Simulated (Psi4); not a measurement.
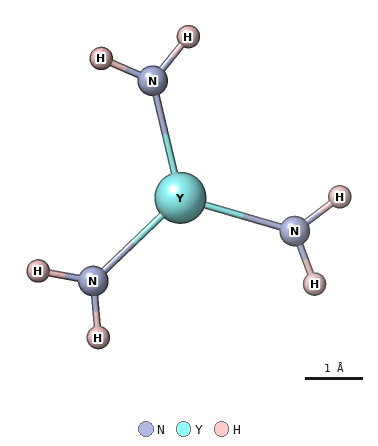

Fig. 1: The input geometry (ball-and-stick view, seen at an oblique angle). Sticks mark near contacts. Bond lengths as drawn: H–N 1.01 Å and N–Y 2.15 Å.

**Single-point calculation of YN3H6**

- system: YN3H6
- method: PBE/def2-TZVPP, RKS, dispersion D4, core potentials def2 (Psi4 1.11)

The geometry was optimised with PBE0/def2-TZVP.

The input (h6n3y.inp):
```
memory 5500 mb

molecule system {
  0 1
  N     -1.639452     0.959454    -0.985593
  Y      0.034547     0.026858    -0.003565
  N      0.527660    -2.030006    -0.407538
  N      1.211530     1.160682     1.397629
  H     -2.275731     0.548039    -1.658420
  H     -1.953041     1.914836    -0.856294
  H      1.287446    -2.564768    -0.002507
  H      0.049393    -2.661978    -1.039200
  H      2.015090     0.835267     1.922637
  H      1.075525     2.127695     1.668881
  units angstrom
  symmetry c1
}

set {
  reference            rks
  scf_type             df
  dft_radial_points    99
  dft_spherical_points 590
}

energy("pbe-d4/def2-TZVPP")
```

Machine: 2 threads of Intel Xeon (Granite Rapids), 32 GiB of memory available, shared host.

Command:
```bash
psi4 -n 2 h6n3y.inp h6n3y.out
```

The program's output:
```
Psi4 1.11 release

   => Loading Basis Set <=

    Name: DEF2-TZVPP
    Role: ORBITAL
    Keyword: BASIS

    !!!  WARNING: ECP capability is in beta. Please check occupations closely.  !!!

   => PBE-D4(BJ,EEQ)ATM: Empirical Dispersion <=

        a1 =       0.385750
        a2 =       4.806885
       alp =      16.000000
        s6 =       1.000000
        s8 =       0.959481
        s9 =       1.000000
        ga =       3.000000
        gc =       2.000000
        wf =       6.000000

         ---------------------------------------------------------
                                   SCF
                              RKS Reference
                        2 Threads,   5245 MiB Core
         ---------------------------------------------------------

  ==> Geometry <==

    Molecular point group: c1
    Full point group: C1

    Geometry (in Angstrom), charge = 0, multiplicity = 1:

       Center              X                  Y                   Z               Mass
    ------------   -----------------  -----------------  -----------------  -----------------
         N           -1.673536672586     0.931339788316    -0.983996996447    14.003074004430
         Y            0.000462327414    -0.001256211684    -0.001968996447    88.905840300000
         N            0.493575327414    -2.058120211684    -0.405941996447    14.003074004430
         N            1.177445327414     1.132567788316     1.399225003553    14.003074004430
         H           -2.309815672586     0.519924788316    -1.656823996447     1.007825032230
         H           -1.987125672586     1.886721788316    -0.854697996447     1.007825032230
         H            1.253361327414    -2.592882211684    -0.000910996447     1.007825032230
         H            0.015308327414    -2.690092211684    -1.037603996447     1.007825032230
         H            1.981005327414     0.807152788316     1.924233003553     1.007825032230
         H            1.041440327414     2.099580788316     1.670477003553     1.007825032230

  Running in c1 symmetry.

  Rotational constants: A =      0.13837  B =      0.13698  C =      0.06884 [cm^-1]
  Rotational constants: A =   4148.30129  B =   4106.44418  C =   2063.64215 [MHz]
  Nuclear repulsion =  124.320263813016098

  Charge       = 0
  Multiplicity = 1
  Electrons    = 38
  Nalpha       = 19
  Nbeta        = 19

  ==> Algorithm <==

  SCF Algorithm Type is DF.
  DIIS enabled.
  MOM disabled.
  Fractional occupation disabled.
  Guess Type is SAD.
  Energy threshold   = 1.00e-06
  Density threshold  = 1.00e-06
  Integral threshold = 1.00e-12

  ==> Primary Basis <==

  Basis Set: DEF2-TZVPP
    Blend: DEF2-TZVPP
    Number of shells: 85
    Number of basis functions: 233
    Number of Cartesian functions: 269
    Spherical Harmonics?: true
    Max angular momentum: 4

  Core potential: DEF2-TZVPP
    Number of shells: 4
    Number of ECP primitives: 14
    Number of ECP core electrons: 28
    Max angular momentum: 3

  ==> DFT Potential <==

   => LibXC <=

    Version 7.1.2

   => Composite Functional: PBE-D4BJEEQATM <=

    PBE GGA Exchange-Correlation Functional

    Deriv               =              1
    GGA                 =           TRUE
    Meta                =          FALSE

    Exchange Hybrid     =          FALSE
    MP2 Hybrid          =          FALSE

   => Exchange Functionals <=

    1.0000     XC_GGA_X_PBE

   => Correlation Functionals <=

    1.0000     XC_GGA_C_PBE

   => LibXC Density Thresholds  <==

    XC_GGA_C_PBE:  1.00E-12
    XC_GGA_X_PBE:  1.00E-15

   => Molecular Quadrature <=

    Radial Scheme          =       TREUTLER
    Pruning Scheme         =           NONE
    Nuclear Scheme         =       TREUTLER

    Blocking Scheme        =         OCTREE
    BS radius alpha        =              1
    Pruning alpha          =              1
    Radial Points          =             99
    Spherical Points       =            590
    Total Points           =         557531
    Total Blocks           =           3970
    Max Points             =            256
    Max Functions          =            207
    Weights Tolerance      =       1.00E-15

   => Loading Basis Set <=

    Name: (DEF2-TZVPP AUX)
    Role: JKFIT
    Keyword: DF_BASIS_SCF

  ==> Integral Setup <==

  DFHelper Memory: AOs need 0.232 GiB; user supplied 1.500 GiB.
  SCF_SUBTYPE=INCORE selected. In-core MEM_DF algorithm will be used.
  Using in-core AOs.

  ==> MemDFJK: Density-Fitted J/K Matrices <==

    J tasked:                   Yes
    K tasked:                    No
    wK tasked:                   No
    Memory [MiB]:              1536
    Algorithm:                 Core
    Schwarz Cutoff:           1E-12
    Mask sparsity (%):      11.3025
    Fitting Condition:        1E-10

   => Auxiliary Basis Set <=

  Basis Set: (DEF2-TZVPP AUX)
    Blend: DEF2-UNIVERSAL-JKFIT
    Number of shells: 160
    Number of basis functions: 594
    Number of Cartesian functions: 783
    Spherical Harmonics?: true
    Max angular momentum: 6

  Cached 100.0% of DFT collocation blocks in 2.341 [GiB].

  Minimum eigenvalue in the overlap matrix is 3.6505783603E-04.
  Reciprocal condition number of the overlap matrix is 5.4454291402E-05.
    Using symmetric orthogonalization.

  ==> Pre-Iterations <==

  SCF Guess: Superposition of Atomic Densities via on-the-fly atomic UHF (no occupation information).

   -------------------------
    Irrep   Nso     Nmo
   -------------------------
     A        233     233
   -------------------------
    Total     233     233
   -------------------------

  ==> Iterations <==

                           Total Energy        Delta E     RMS |[F,P]|

   @DF-RKS iter SAD:  -205.16415252595377   -2.05164e+02   0.00000e+00
   @DF-RKS iter   1:  -204.77451551468769    3.89637e-01   7.89798e-03 ADIIS/DIIS
   @DF-RKS iter   2:  -197.35980133402430    7.41471e+00   1.38838e-02 ADIIS/DIIS
   @DF-RKS iter   3:  -205.98538505077300   -8.62558e+00   2.26886e-03 ADIIS/DIIS
   @DF-RKS iter   4:  -206.10122151947760   -1.15836e-01   1.59721e-03 ADIIS/DIIS
   @DF-RKS iter   5:  -206.17056609353071   -6.93446e-02   6.57766e-04 ADIIS/DIIS
   @DF-RKS iter   6:  -206.17904396791462   -8.47787e-03   2.96441e-04 ADIIS/DIIS
   @DF-RKS iter   7:  -206.18135926684278   -2.31530e-03   1.77880e-05 DIIS
   @DF-RKS iter   8:  -206.18136629099862   -7.02416e-06   1.07672e-05 DIIS
   @DF-RKS iter   9:  -206.18136860797387   -2.31698e-06   4.74650e-06 DIIS
   @DF-RKS iter  10:  -206.18136916475262   -5.56779e-07   7.09361e-07 DIIS
  Energy and wave function converged.

  ==> Post-Iterations <==

   Electrons on quadrature grid:
      Ntotal   =   37.9999994424 ; deviation = -5.576e-07

    Orbital Energies [Eh]
    ---------------------

    Doubly Occupied:

       1A    -13.922364     2A    -13.922281     3A    -13.922225
       4A     -1.711658     5A     -0.963550     6A     -0.960327
       7A     -0.960307     8A     -0.711652     9A     -0.703064
      10A     -0.702892    11A     -0.390944    12A     -0.390803
      13A     -0.385919    14A     -0.297135    15A     -0.269700
      16A     -0.269373    17A     -0.194614    18A     -0.194510
      19A     -0.183952

    Virtual:

      20A     -0.067904    21A     -0.002221    22A     -0.002190
      23A     -0.001096    24A      0.007411    25A      0.014203
      26A      0.014652    27A      0.028358    28A      0.028429
      29A      0.082703    30A      0.083013    31A      0.104046
      32A      0.106872    33A      0.129015    34A      0.135385
      35A      0.135811    36A      0.144822    37A      0.144908
      38A      0.170918    39A      0.176719    40A      0.202411
      41A      0.202773    42A      0.230124    43A      0.230281
      44A      0.313438    45A      0.314593    46A      0.325738
      47A      0.330056    48A      0.333666    49A      0.334792
      50A      0.339749    51A      0.366985    52A      0.396633
      53A      0.397097    54A      0.412478    55A      0.429705
      56A      0.450388    57A      0.450914    58A      0.452414
      59A      0.453163    60A      0.466169    61A      0.466358
      62A      0.491412    63A      0.503229    64A      0.503614
      65A      0.510744    66A      0.519718    67A      0.519961
      68A      0.570027    69A      0.580177    70A      0.626945
      71A      0.630079    72A      0.671353    73A      0.699907
      74A      0.700037    75A      0.701081    76A      0.703844
      77A      0.746168    78A      0.746462    79A      0.747981
      80A      0.749526    81A      0.804588    82A      0.865270
      83A      0.888544    84A      0.909438    85A      0.911739
      86A      0.916810    87A      0.958866    88A      1.001216
      89A      1.008183    90A      1.008371    91A      1.033716
      92A      1.034898    93A      1.036477    94A      1.056337
      95A      1.056831    96A      1.079673    97A      1.086089
      98A      1.086672    99A      1.114406   100A      1.122011
     101A      1.123382   102A      1.162679   103A      1.220779
     104A      1.221351   105A      1.243962   106A      1.302594
     107A      1.303504   108A      1.340466   109A      1.364412
     110A      1.365691   111A      1.384992   112A      1.388044
     113A      1.388672   114A      1.389361   115A      1.433902
     116A      1.504729   117A      1.505144   118A      1.538161
     119A      1.540763   120A      1.625821   121A      1.644070
     122A      1.645085   123A      1.764879   124A      1.780195
     125A      1.838256   126A      1.841615   127A      2.111638
     128A      2.111905   129A      2.120795   130A      2.141740
     131A      2.239284   132A      2.240562   133A      2.538661
     134A      2.542598   135A      2.548698   136A      2.559596
     137A      2.577617   138A      2.578852   139A      2.815591
     140A      2.818676   141A      2.856748   142A      2.987451
     143A      2.988029   144A      3.007937   145A      3.020911
     146A      3.021570   147A      3.038254   148A      3.135740
     149A      3.136350   150A      3.164859   151A      3.166452
     152A      3.166541   153A      3.206714   154A      3.258833
     155A      3.259242   156A      3.261693   157A      3.339061
     158A      3.340636   159A      3.354013   160A      3.447535
     161A      3.447644   162A      3.473475   163A      3.569062
     164A      3.569277   165A      3.575581   166A      3.670536
     167A      3.671101   168A      3.703065   169A      3.790454
     170A      3.814452   171A      3.817791   172A      3.817961
     173A      3.848652   174A      3.849531   175A      3.866528
     176A      3.866919   177A      3.877670   178A      3.878572
     179A      3.930488   180A      3.955131   181A      4.067568
     182A      4.067976   183A      4.168693   184A      4.228365
     185A      4.242814   186A      4.243381   187A      4.383125
     188A      4.383648   189A      4.395578   190A      4.446975
     191A      4.447177   192A      4.448834   193A      4.513307
     194A      4.514533   195A      4.514801   196A      4.630594
     197A      4.631214   198A      4.649483   199A      4.676152
     200A      4.678451   201A      4.678741   202A      4.897747
     203A      4.928232   204A      4.929966   205A      5.378702
     206A      5.396092   207A      5.396247   208A      5.401197
     209A      5.401801   210A      5.405903   211A      5.405908
     212A      5.407631   213A      5.435191   214A      5.548303
     215A      5.585782   216A      5.587512   217A      5.635256
     218A      5.637154   219A      5.637225   220A      5.908354
     221A      5.937310   222A      5.937637   223A      6.369586
     224A      6.380739   225A      6.381846   226A      6.511408
     227A      6.513611   228A      6.538553   229A     18.368354
     230A     32.118348   231A     32.119127   232A     32.119726
     233A     65.771460

    Final Occupation by Irrep:
              A
    DOCC [    19 ]
    NA   [    19 ]
    NB   [    19 ]

  @DF-RKS Final Energy:  -206.18136916475262

   => Energetics <=

    Nuclear Repulsion Energy =            124.3202638130160977
    One-Electron Energy =                -538.9661314606150881
    Two-Electron Energy =                 236.4183187006038054
    DFT Exchange-Correlation Energy =     -27.9483834139172593
    Empirical Dispersion Energy =          -0.0054368038401485
    VV10 Nonlocal Energy =                  0.0000000000000000
    Total Energy =                       -206.1813691647526241

Computation Completed

Properties will be evaluated at   0.000000,   0.000000,   0.000000 [a0]

Properties computed using the SCF density matrix

 Multipole Moments:

 ------------------------------------------------------------------------------------
     Multipole            Electronic (a.u.)      Nuclear  (a.u.)        Total (a.u.)
 ------------------------------------------------------------------------------------

 L = 1.  Multiply by 2.5417464519 to convert [e a0] to [Debye]
 Dipole X            :          0.0378159           -0.0346813            0.0031345
 Dipole Y            :         -0.1072355            0.1079014            0.0006659
 Dipole Z            :         -0.1678592            0.1663264           -0.0015328
 Magnitude           :                                                    0.0035522

 ------------------------------------------------------------------------------------

	total time  =         21 seconds =       0.35 minutes

    Psi4 run time: 0:00:20.55
```

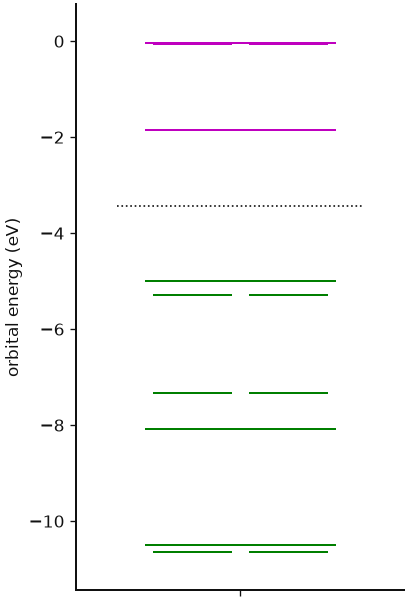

Fig. 2: Orbital energies near the frontier; the dotted line parts filled from empty levels, and levels within 0.02 eV of each other stand side by side. Highest filled −5.01 eV, lowest empty −1.85 eV, 3.16 eV apart.

Key numbers:

```json
{"quantity": "outcome", "value": "converged"}
{"quantity": "total energy", "value": "−206.181369 hartree"}
{"quantity": "dispersion energy", "value": "−0.005437 hartree"}
{"quantity": "basis functions", "value": "233"}
{"quantity": "HOMO", "value": "−5.01 eV"}
{"quantity": "LUMO", "value": "−1.85 eV"}
{"quantity": "dipole moment", "value": "0.01 D"}
{"quantity": "wall time", "value": "23 s (CPU time 71 s)"}
{"quantity": "peak memory", "value": "2.9 GiB"}
```
